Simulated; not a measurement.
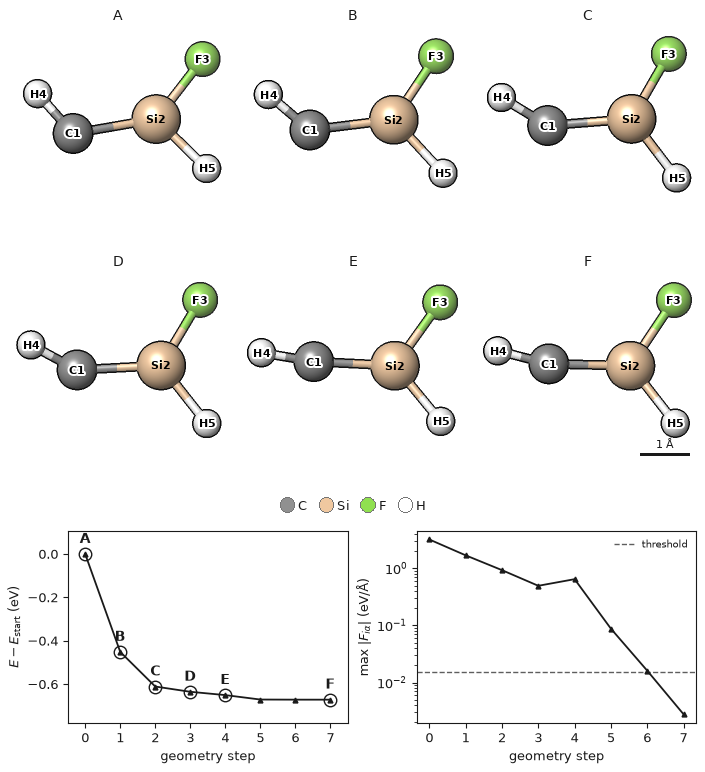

Frames of a relaxation of CH2FSi (multiplicity 2), marked on the history of the run. Style: ball-and-stick. Shown at a tilt.

The run was meant to prepare an end point of a later path (torsion) calculation, from a guessed geometry; whether the relaxed structure still is that end point isn't judged here.

These are results of an electronic-structure code, UKS LDA/6-31G, not measurements. (collinear spin; force threshold 0.015 eV/Å; at most 40 steps)

### What happens along the run?

Over 7 geometry steps the energy falls by 0.671 eV. The largest force component goes from 3.2 to 0.0028 eV/Å. The largest move after the best rigid fit is that of C1, 0.35 Å. By element the largest moves are C 0.35 Å, H 0.32 Å, F 0.11 Å, Si 0.09 Å. Some distances before and after: C1–Si2 1.760 → 1.689 Å, Si2–F3 1.631 → 1.694 Å, Si2–H5 1.444 → 1.496 Å, C1–H4 1.091 → 1.085 Å. Among the angles between lasting bonds that change: Si2–C1–H4 120.3° → 166.6°, C1–Si2–F3 138.6° → 123.6°, F3–Si2–H5 97.5° → 109.4°. The run took 20 s on 1 thread of Intel(R) Xeon(R) Processor @ 2.50GHz (Skylake/Cascade Lake) (shared host), peak memory 0.13 GiB. From step 0 to 1: C1 moves most (0.11 Å), energy −0.451 eV. From step 1 to 2: C1 moves most (0.14 Å), energy −0.160 eV. From step 2 to 3: Si2 moves most (0.06 Å), energy −0.024 eV. From step 3 to 4: C1 moves most (0.20 Å), energy −0.015 eV. From step 4 to 7: C and F atoms move most (0.05 Å), energy −0.021 eV.

Limits of the set-up: the basis has no polarisation functions, which atoms past neon need.
